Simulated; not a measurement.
A series of calculations on C2H3FN

**1. Relaxation**

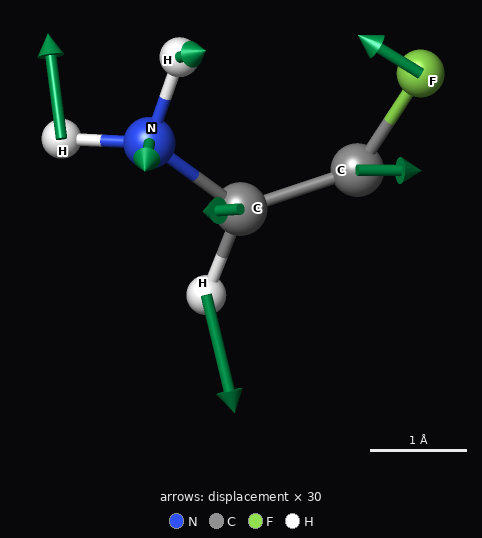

A relaxation of C2H3FN (multiplicity 2). The starting structure is drawn; green arrows show the displacements, magnified 30 times. The two geometries are superimposed by the best rigid fit.

Style: ball-and-stick. Shown at a tilt.

The run was meant to prepare an end point of a later path (torsion) calculation, from a guessed geometry; whether the relaxed structure still is that end point isn't judged here.

The calculation used UKS PBE-D4/def2-SVP. Set-up: collinear spin; force threshold 0.015 eV/Å; at most 40 steps.

### Describe the change and its energy.

The energy falls by 1.31 kcal/mol in 6 accepted moves (7 points after the start). Largest force component: 2 eV/Å at the start, 0.0055 eV/Å at the end. The line search rejected the trial step at point 3 of the run, counted from 0. An H atom moves most after the best rigid fit: 0.043 Å. By element the largest moves are H 0.043 Å, F 0.026 Å, C 0.024 Å, N 0.019 Å. Among the contacts that change: C–C 1.317 → 1.350 Å, C–H 1.079 → 1.101 Å, H–N 1.010 → 1.026 Å, C–F 1.337 → 1.332 Å. Among the angles between lasting bonds that change: H–N–H 112.5° → 110.3°.

**2. Relaxation**

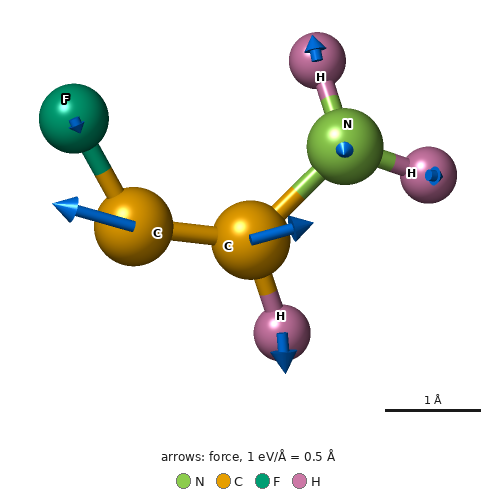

Starting geometry of C2H3FN (multiplicity 2) with the computed forces as blue arrows. A ball-and-stick model, seen at a tilt.

The run was meant to prepare an end point of a later path (torsion) calculation, from a guessed geometry; whether the relaxed structure still is that end point isn't judged here.

Level of theory: UKS PBE-D4/def2-SVP. (collinear spin; force threshold 0.015 eV/Å; at most 40 steps)

Is this structure relaxed? If not, where do the atoms go?

Answer. It isn't relaxed: the largest force vector, on a C atom, is 1.85 eV/Å. The final displacements have little in common with the starting forces (cosine between the two patterns 0.05). An H atom moves most after the best rigid fit: 0.46 Å. By element the largest moves are H 0.46 Å, C 0.18 Å, F 0.17 Å, N 0.09 Å. Some distances before and after: C–C 1.317 → 1.350 Å, C–H 1.079 → 1.101 Å, H–N 1.011 → 1.026 Å, C–F 1.337 → 1.332 Å. Bond angles that change, for instance: H–N–H 112.5° → 110.2°. Among other motions, groups turn about C–N by about 40°. The energy falls by 3.22 kcal/mol in 10 geometry steps. Largest force component: 1.3 eV/Å at the start, 0.013 eV/Å at the end.

**3. Path**

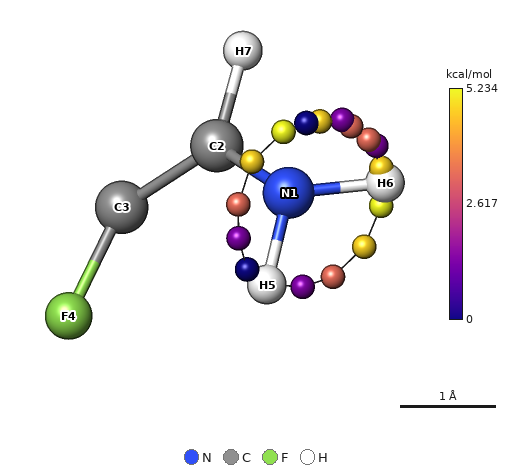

NEB run on C$_{2}$H$_{3}$FN (multiplicity 2). Images are numbered from 0 (start) to 8 (end). The start is drawn whole; smaller spheres mark the moving atoms (H) in the later images, joined by lines and coloured by the energy of the image relative to the start. Style: ball-and-stick. Shown at a tilt.

All numbers below come from UKS PBE-D4/def2-SVP. Settings: 7 movable images; climbing image; force threshold 0.05 eV/Å; iteration limit 58; starting path through a guess of the saddle point.

Q: What moves, how far, and at what cost in energy?

A: The motion is a rotation about the N1–C2 bond by about 225°. No bond forms or breaks between the ends. Bond angles that change up to the highest image, for instance: N1–C2–H7 116.4° → 122.9°, N1–C2–C3 125.9° → 120.9°. The two ends have the same energy, and the highest point, image 4, lies 5.23 kcal/mol above the start. The band converged in 13 iterations. The largest component of the band force went from 180 to 0.045 eV/Å. The climbing image converged on the top of the path. Its vibrational analysis gives one imaginary mode (157i cm⁻¹), as a transition state must have.

The run took 4 min on 1 thread of Arm Neoverse V2, on a shared host, peak memory 0.14 GiB.
